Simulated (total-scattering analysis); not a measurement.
# G(r) of amorphous Cu

Amorphous Cu at 300 K, in a periodic box of 500 atoms; classical molecular dynamics, EAM Cu potential (Mishin et al., Phys. Rev. B 63, 224106 (2001)). The density is 8.58 g/cm³. All curves are averages over 8.0 ps. How it was made: 500 atoms placed at random at 7.99 g/cm³, melted at 1830 K for 8 ps, cooled at 25 K/ps. So fast a quench leaves no time for crystals.

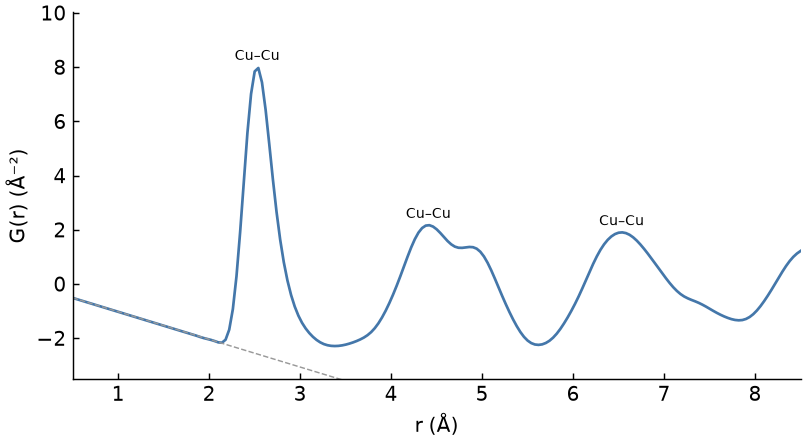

The first peak marks the nearest neighbours, whose g(r) is highest at 2.50 Å; up to the first minimum of g(r), at 3.32 Å, there are 12.8 of them. g(r) is still 0.3 there, so the count depends on where the shell is taken to end. Further peaks are lower, because the order fades with distance. The dashed line is −4πρ₀r, with 0.0813 atoms per Å³; G(r) runs along it at small r, where there are no pairs. The curve includes the broadening of a measurement up to Q = 25 Å⁻¹ with a Lorch window.

Values given without a source come from calculations.

The run (LAMMPS, dynamics of 42188 steps in all, Cu, 500 atoms) took 35 s on 1 thread of Arm Neoverse V1, shared host.
